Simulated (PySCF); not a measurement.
Run report: Ge³⁺, atomic calculation

System: Ge³⁺, configuration 1s2 2s2 2p6 3s2 3p6 3d10 4s1, multiplicity 2.
Method: unrestricted PBEsol, aug-cc-pwCVTZ-PP with ECP10, scalar-relativistic core potential (PySCF).

Input file:
```python
from pyscf import gto, scf, dft, mp, cc
mol = gto.M(atom="Ge 0 0 0", charge=3, spin=1, symmetry="D2h",
            basis="aug-cc-pwCVTZ-PP",
            ecp="aug-cc-pwCVTZ-PP")
mf = dft.UKS(mol, xc="PBEsol")
mf.irrep_nelec = {'Ag': (4, 3), 'B1g': (1, 1), 'B2g': (1, 1), 'B3g': (1, 1), 'B1u': (1, 1), 'B2u': (1, 1), 'B3u': (1, 1)}
mf.kernel()
```

The script is an equivalent of what the driver set up; the driver started from orbitals of its own, so the log can be shorter than this script's would be, and it computed the properties (radii, ⟨L²⟩, response) afterwards. It held the occupations shell by shell, which the script's counts by irreducible representation don't always enforce.

Output (extracts):
```
damping factor = 0
level_shift factor = 0
DIIS = <class 'pyscf.scf.diis.CDIIS'>
diis_start_cycle = 1
diis_space = 10
diis_damp = 0
SCF conv_tol = 1e-09
SCF conv_tol_grad = None
number electrons alpha = 10  beta = 9
XC functionals = PBEsol
    J. P. Perdew, A. Ruzsinszky, G. I. Csonka, O. A. Vydrov, G. E. Scuseria, L. A. Constantin, X. Zhou, and K. Burke.,  Phys. Rev. Lett. 100, 136406 (2008)
    J. P. Perdew, A. Ruzsinszky, G. I. Csonka, O. A. Vydrov, G. E. Scuseria, L. A. Constantin, X. Zhou, and K. Burke.,  Phys. Rev. Lett. 100, 136406 (2008)
cycle= 1 E= -292.101966184505  delta_E= -0.0218  |g|= 0.112  |ddm|= 0.957
cycle= 2 E= -292.10084412121  delta_E= 0.00112  |g|= 0.172  |ddm|= 0.347
cycle= 3 E= -292.103489527822  delta_E= -0.00265  |g|= 0.0104  |ddm|= 0.0933
cycle= 4 E= -292.103502000195  delta_E= -1.25e-05  |g|= 0.000155  |ddm|= 0.0127
cycle= 5 E= -292.103502002901  delta_E= -2.71e-09  |g|= 8.83e-06  |ddm|= 0.000416
cycle= 6 E= -292.103502002911  delta_E= -1.07e-11  |g|= 4.24e-07  |ddm|= 5.46e-06
converged SCF energy = -292.103502002911  <S^2> = 0.75042011  2S+1 = 2.0004201
```

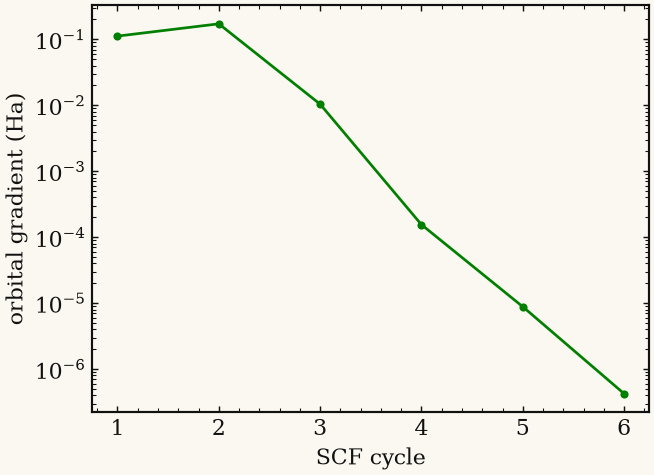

Convergence: orbital gradient against the SCF cycle. The residual falls almost steadily, with no more than small rises or pauses. It goes from 0.11 to 4.2×10⁻⁷ in 6 steps.

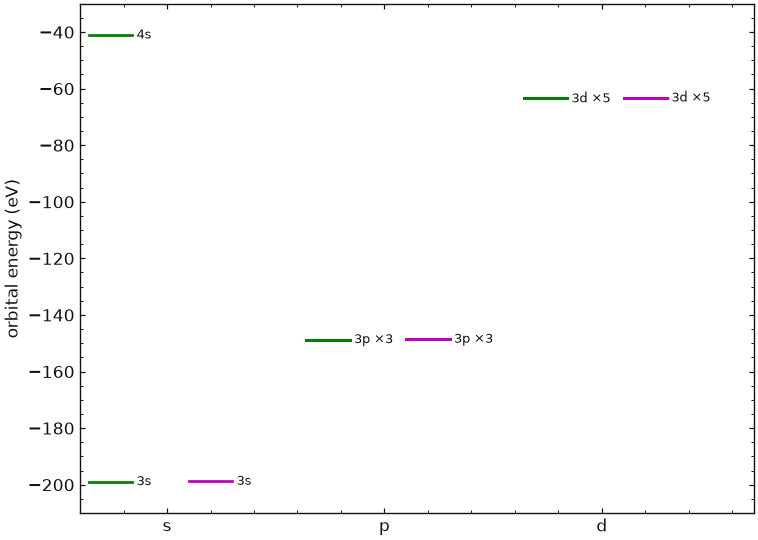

Orbital energies of the mean field, from the top down to −199.0 eV, by angular momentum, α spin at the left of each column and β at the right; ×n counts the orbitals under one label. The highest filled orbital is 4s α at −41.1 eV, the lowest empty one s β at −39.3 eV.

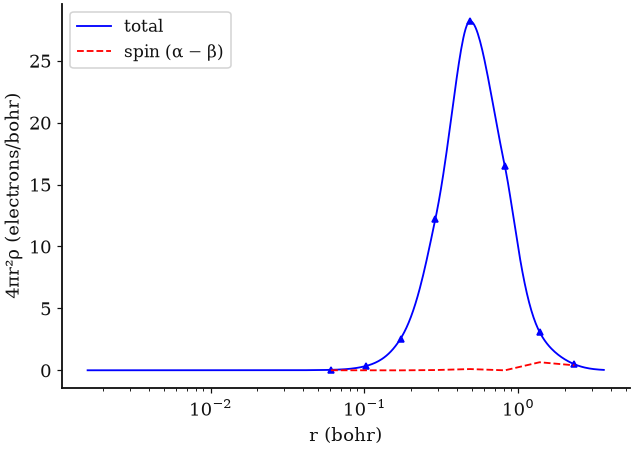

Spherically averaged radial density 4πr²ρ of the mean field (valence electrons alone, under a core potential) and its spin part; markers are the stored points, which are sparse, and the line is a monotone interpolation between them. The largest stored value is 28.2 electrons/bohr at r = 0.49 bohr. Root-mean-square radii of the shells: 3s 0.675, 3p 0.707, 3d 0.807, 4s 1.96 bohr.

Key numbers:

```tsv
quantity	value
outcome	converged
total energy (valence electrons, under a core potential)	−292.103502 hartree
⟨S²⟩	0.750
SCF iterations	6
hardware	1 CPU thread, shared host
CPU time	0.96 s (integrals apart)
```
